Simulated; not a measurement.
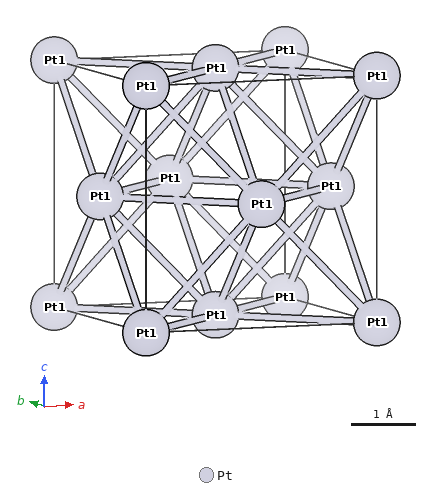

The structure as given in the input (ball-and-stick view of the cell 4 times as large as that of the calculation, set on its symmetry axes, seen slightly off an axis; atoms are numbered from 1 in the order of the input). An atom can appear more than once, as a periodic image. Near neighbours in the periodic cell (some may lie outside the picture): Pt has 12 Pt at 2.76 Å.

## Single-point calculation of Pt

The run: single-point calculation of Pt (Fm-3m, 1 atom in the cell). Method and program: DFT, PBEsol, PAW with the program's default frozen-core files, scalar-relativistic, no spin polarisation.

It belongs to a series of runs on one base structure; here: volume scaled by 0.991, to set the pressure. Figures and captions count atoms from 1; the log counts them from 0 in places.

**Input**
```yaml
crystal:
  lattice:
    - [0.0, 1.9539303582, 1.9539303582]
    - [1.9539303582, 0.0, 1.9539303582]
    - [1.9539303582, 1.9539303582, 0.0]
  atoms:
    - { symbol: Pt, position: [0.0, 0.0, 0.0] }
kpoints:
  mp_grid: { grid: [17, 17, 17] }
scf:
  occupations: { method: fermi_dirac, width: 0.1 }
hamiltonian:
  xc: pbesol
  pseudopotentials: { kind: paw }
output:
  forces: true
  stress: true
  eigenvalues: true
  write_density: true
  write_potential: true
  elf: true
  volumetric_format: npy
```

Machine: 1 thread of Arm Neoverse V2, 112 GiB of memory available, shared host.

Command:
```bash
dft run input.yaml --threads 1 --pin off --max-ram 3584MiB --backend cpu --events-out ev --progress --plain --runs-dir out
```

**What the program printed**
```
Engine: dft, aarch64-unknown-linux-gnu
Pseudopotentials: kind: paw
Pseudopotential: Pt, paw, valence charge 18, recommended cutoff 420 eV (normal), Pt.paw
Functional definition: PBEsol
  exchange = pbesol_x
  correlation = pbesol_c
Crystal: 1 atoms, lattice volume = 14.920 Å³
Basis set: ecut = 420 eV, 283 PW (Γ), exchange–correlation on 40×40×40 points (8 copies of the dense FFT grid, shifted against one another)
Bands: 13, of which v1, the nominal top of the filled ones, is band 9 counted from 1 (8 counted from 0)
Symmetry: 48 space group operations
Space group: Fm-3m (ITA 225), of the structure as read, at distance tolerance 2.5e-5 Å
k-points: 165 of 4913
Non-local potential: Pt, projectors of the file, l = 0: 3, l = 1: 2, l = 2: 2, l = 3: 1
PAW form: soft (Blöchl's): semilocal exchange-correlation on the pseudo side does not see the compensation charge
PAW frozen core: Pt, regenerated for the run's functional, and the local potential with it (the file was generated under x = pbe(κ = 0.804, μ = 0.2195149727645171), c = pbe(β = 0.06672455060314922))
PAW one-centre angular grid: Pt, 590 points (default); XC on 64 Gauss nodes
Initial density: superposition of atomic densities (neutral atoms: chi_scale 0, normalization atom), corrected by the library's trained network
Initial wavefunctions: pseudopotential atomic-orbital guess
Functional: x = pbesol(κ = 0.804, μ = 0.12345679012345678), c = pbesol(β = 0.046)
SCF iter   1: F=—  HF=-12383.850858 eV  |F-HF|=—  |Δ(HF+E_count)|=         —  Δρ=6.34e-3  dr2=4.62e-3  ethr=1.77e-3  ⟨swp⟩=5.0  Hψ=11861  notcnv=0
preconditioner: auto → none  [metal: Δε(μ)=0.002 eV  Ē_g=14.341 eV  σ=0.100 eV  W_gap=0.00  n_scr=8 (ndim 8)  ℏωp=30.4 eV  f_vac=0.000  D(μ)=1.60/eV (n_scr^D=14)  sad-step TF]
SCF iter   2: F=—  HF=-12383.849447 eV  |F-HF|=—  |Δ(HF+E_count)|=   1.41e-3  Δρ=2.99e-3  dr2=9.47e-4  ethr=2.57e-5  ⟨swp⟩=1.4  Hψ=3636  notcnv=0
SCF iter   3: F=—  HF=-12383.849246 eV  |F-HF|=—  |Δ(HF+E_count)|=   2.02e-4  Δρ=3.76e-4  dr2=1.02e-5  ethr=5.26e-6  ⟨swp⟩=2.0  Hψ=2938  notcnv=0
SCF iter   4: F=—  HF=-12383.849251 eV  |F-HF|=—  |Δ(HF+E_count)|=   5.33e-6  Δρ=7.88e-5  dr2=2.73e-7  ethr=5.67e-8  ⟨swp⟩=2.5  Hψ=3520  notcnv=0
iter 5 did not close the SCF: its close was put off for the readings that it lacked (scf_convergence_deferred on its scf_iter line)
SCF iter   5: F=-12383.849251 eV  HF=-12383.849251 eV  |F-HF|=8.43e-9  |Δ(HF+E_count)|=   1.12e-7  Δρ=9.96e-6  dr2=1.29e-8  ethr=1.52e-9  ⟨swp⟩=2.0  Hψ=3370  notcnv=0
SCF iter   6: F=-12383.849251 eV  HF=-12383.849251 eV  |F-HF|=1.27e-11  |Δ(HF+E_count)|=   3.12e-9  Δρ=7.81e-7  dr2=3.10e-11  ethr=7.16e-11  ⟨swp⟩=4.7  Hψ=10587  notcnv=0
SCF 1 converged in 6 iterations: F = -12383.849251 eV  dr2 = 3.10e-11
  greatest PAW one-centre occupation: 1.000 electrons in one spin orbital (limit 2), on the Pt atom at site 0 (counted from 0), in its partial waves of l = 0
```

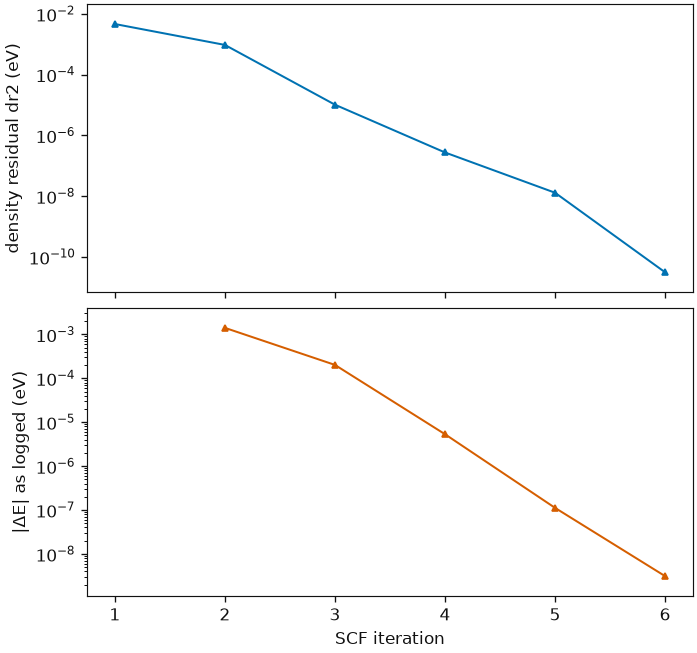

Convergence of the self-consistent field: density residual dr2 and size of the energy change against the SCF iteration. The residual falls at every step.

```
SCF converged after 6 iterations
Free energy (F): -12383.849251 eV
Harris-Foulkes:  -12383.849251 eV  (|F-HF|=1.27e-11)
Internal energy: -12383.797851 eV  (E = F + TS)
E sigma→0 (E₀):  -12383.823551 eV
Entropy (-TS):   -0.051401 eV (-51.401 meV/atom)
Fermi energy:    23.579343 eV
--- Per-component energies (eV) ---
  E_band       = -126.648477
  E_kinetic    = 638.425237
  E_local      = -1449.014327  (includes V_loc(G=0)·N_el)
  E_nonlocal   = 202.950273
  E_hartree    = 537.390300
  E_xc         = -260.619944
  E_vxc        = -302.782777  (∫ρ·V_xc dr)
  E_paw        = -9316.347524  (= ΣΔE_a)
  E_vpaw       = -291.007841  (= ΣTr[D̂ρ^β])
  E_aug_tail   = 0.000173  (compensation charges beyond the density's cutoff)
  E_ewald      = -2736.869019
  E_core_change = 0.286981  (= ΣΔE_core)
  E_smearing   = -0.051401  (= −TS)
  E_closure    = 0.000000  (closes the sum)
  Σ components = -12383.849251   (vs F -12383.849251, Δ=0.00e0)
--- Forces (eV/Å), atoms counted from 1 ---
  atom   1  Pt    -0.00000000     0.00000000     0.00000000
  max |Σ_I F_I| component: 3.29e-32 eV/Å
--- Stress (GPa, compression-positive) ---
        2.644815       0.000000      -0.000000
        0.000000       2.644815       0.000000
        0.000000       0.000000       2.644815
  P = ⅓ Tr σ = 2.6448 GPa (26.448 kbar)
--- Band table (eV; the first three rows and the last of 165) ---
  k-point 0: bands = ["-75.0287", "-28.9713", "-28.9713", "-28.9713", "13.1384", "19.6829", "19.6829", "19.6829", "21.9048", "21.9048", "38.0973", "43.0895", "43.0895"]
  k-point 1: bands = ["-75.0275", "-28.9884", "-28.9737", "-28.9737", "13.2801", "19.6185", "19.7399", "19.7399", "21.8723", "21.8723", "38.3180", "42.3504", "43.3057"]
  k-point 2: bands = ["-75.0241", "-29.0374", "-28.9807", "-28.9807", "13.6903", "19.4564", "19.8862", "19.8862", "21.8064", "21.8064", "38.9125", "40.8442", "43.9323"]
  k-point 164: bands = ["-74.9822", "-29.3153", "-29.2851", "-29.1573", "17.7717", "18.6644", "19.0936", "21.5580", "24.0104", "30.1616", "31.9098", "32.3177", "35.8653"]
```

**File v_z.tsv**
```
# z_ang	v_es[eV]	v_tot[eV]
# format = dft-planar-average/11
# xc	pbesol
# density_cutoff_ev	1680
# datasets	Pt=:simpson_from_first_knot:soft:shift=-937721
# lattice	0.000000000	1.953930358	1.953930358
# lattice	1.953930358	0.000000000	1.953930358
# lattice	1.953930358	1.953930358	0.000000000
# sites	1
# site	78	0.000000000	0.000000000	0.000000000
0.000000	-1.016150e0	-1.822085e1
0.138164	-4.336860e-1	-1.750469e1
0.276327	1.259402e0	-1.540991e1
0.414491	3.915681e0	-1.209676e1
0.552655	7.322193e0	-7.825952e0
0.690819	1.119507e1	-2.970546e0
0.828982	1.514227e1	1.958530e0
0.967146	1.865748e1	6.338735e0
1.105310	2.124552e1	9.589590e0
1.243474	2.267353e1	1.142847e1
1.381637	2.309171e1	1.198492e1
1.519801	2.267353e1	1.142847e1
1.657965	2.124552e1	9.589590e0
1.796129	1.865748e1	6.338735e0
1.934292	1.514227e1	1.958530e0
2.072456	1.119507e1	-2.970546e0
2.210620	7.322193e0	-7.825952e0
2.348784	3.915681e0	-1.209676e1
2.486947	1.259402e0	-1.540991e1
2.625111	-4.336860e-1	-1.750469e1
```

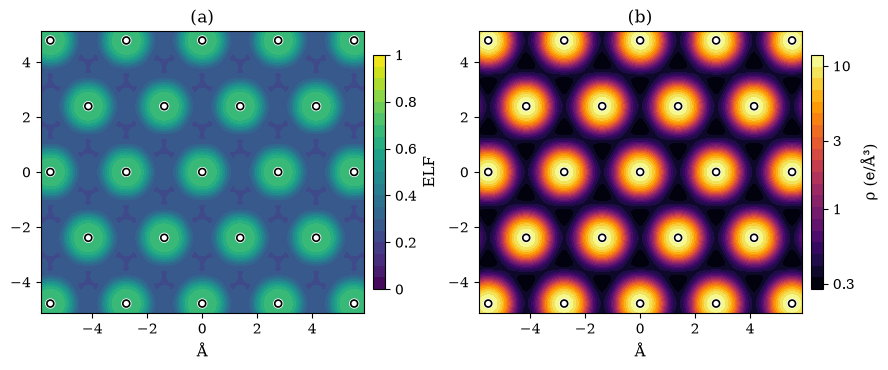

(a) electron localisation function; (b) valence electron density on the (111) plane of the conventional cell. Circles mark the nuclei in the plane (Pt). The section cuts through Pt sites. Pt–Pt (2.76 Å): ρ is about 0.39 e/Å³ halfway; the ELF is about 0.30 at the midpoint; no shared electron pair. Away from the nuclei the density in this plane falls to 0.27 e/Å³ at its lowest. The strong features right at Pt lie inside the PAW spheres (semicore, d or f shells) and say nothing about bonding. The fields are those of the smooth PAW valence density.

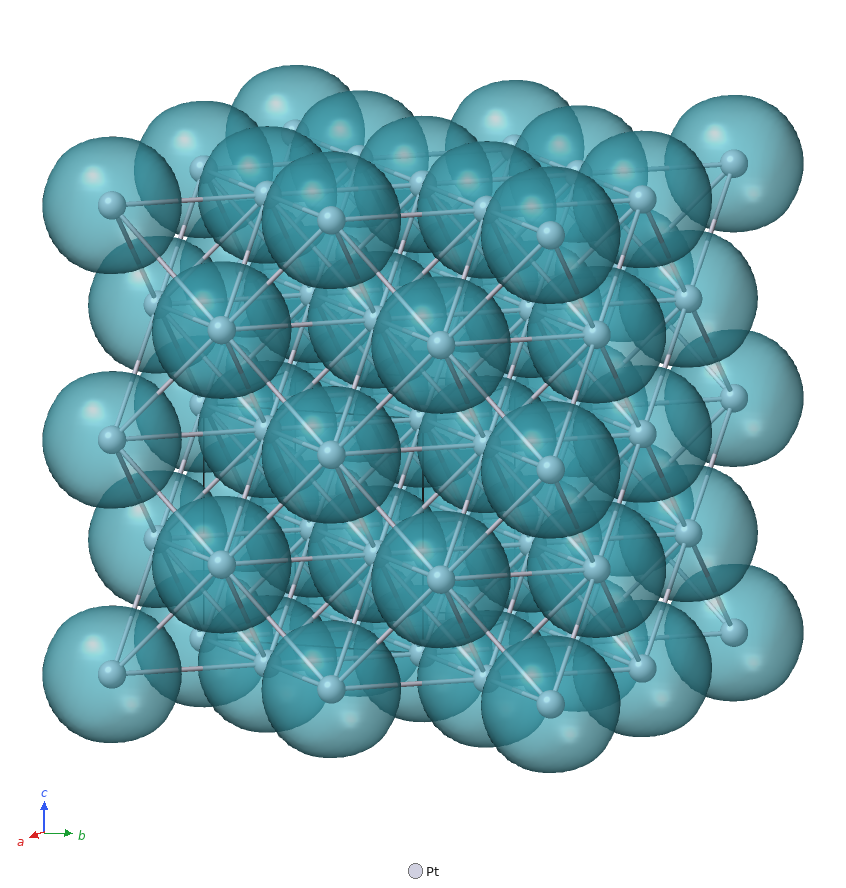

Isosurface of the valence pseudo-density at 0.5 e/Å³ (cyan), seen slightly off an axis. Sticks mark near contacts. The outline is the cell set on symmetry axes. At this value the density breaks into separate islands; it holds about 85 % of the electrons treated as valence (semicore included). It is pinched off along the Pt–Pt (2.76 Å) contacts. On the grid the lowest density along these lines, outside the cores, is 0.38 e/Å³ (Pt–Pt, 2.76 Å).

**Results in brief**

```csv
quantity,value
outcome,converged
space group (tolerance 0.01 Å),Fm-3m (225)
electrons treated,18
free energy,−12383.8493 eV
Fermi energy,23.579 eV
pressure,2.64 GPa
largest force (length of the vector),under 0.001 eV/Å
wall time,2.2 s
peak memory,0.25 GiB
```

**Notes**

Spin–orbit coupling is left out, which matters for Pt.
